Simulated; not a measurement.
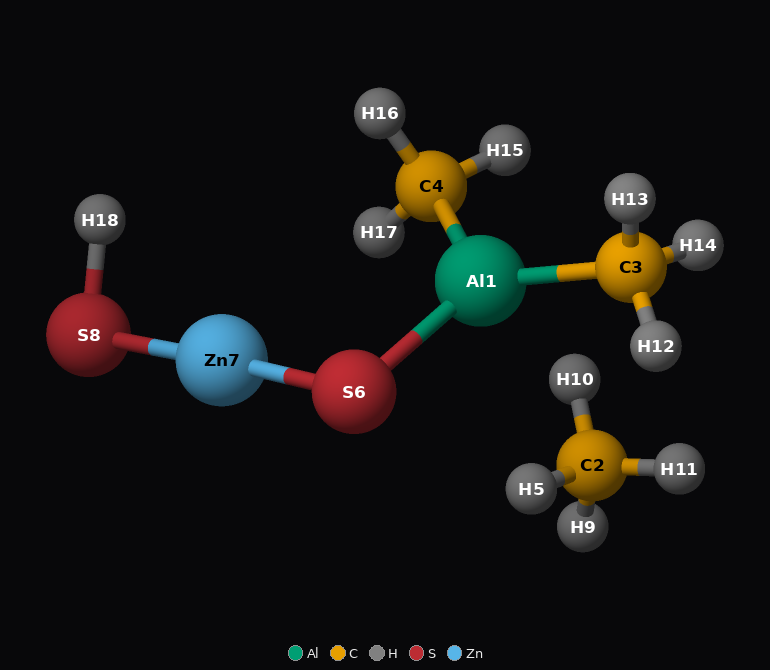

Numbered structure. The geometry was computed by an optimisation with PBE0-D4/def2-TZVP.

List the bonds and their lengths.

```
  bond  length (Å)
Al1–C3       1.947
Al1–C4       1.961
Al1–S6       2.196
 C2–H5       1.093
 C2–H9       1.090
C2–H10       1.092
C2–H11       1.089
C3–H12       1.093
C3–H13       1.096
C3–H14       1.094
C4–H15       1.094
C4–H16       1.096
C4–H17       1.095
S6–Zn7       2.152
Zn7–S8       2.167
S8–H18       1.345
```

The PBE0-D4/def2-TZVP run behind this (18 atoms in its input) took 92 s on one NVIDIA H100 GPU, with 4 threads of AMD EPYC 7R13. The host and GPU were shared with other jobs. The program was a development build.
